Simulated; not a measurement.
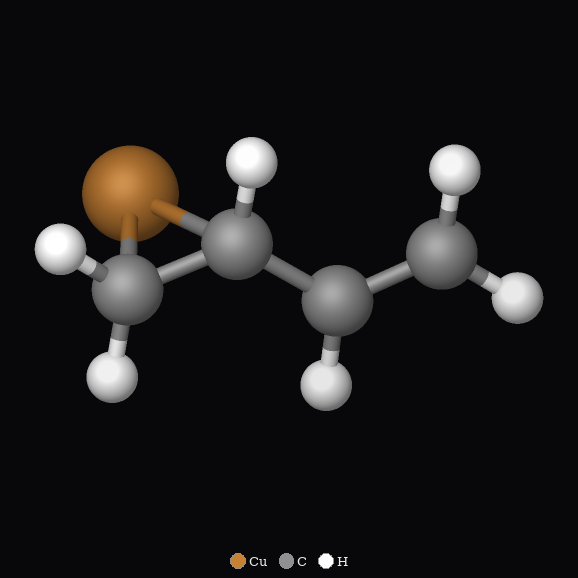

State: charge +1, singlet. Computed geometry: PBE0-D4/def2-TZVP optimisation. Other spin states may lie lower. Level of theory: RKS PBE0-D4/def2-TZVPPD.

What does the calculation give?

The species is C4H6Cu(+).
- dispersion correction: −17.1 kJ/mol

Time and hardware: the PBE0-D4/def2-TZVPPD run behind this (11 atoms in its input) took 6 s of wall time on one NVIDIA H100 GPU, with 2 threads (processor not recorded). The GPU was shared, and the program was a development build.
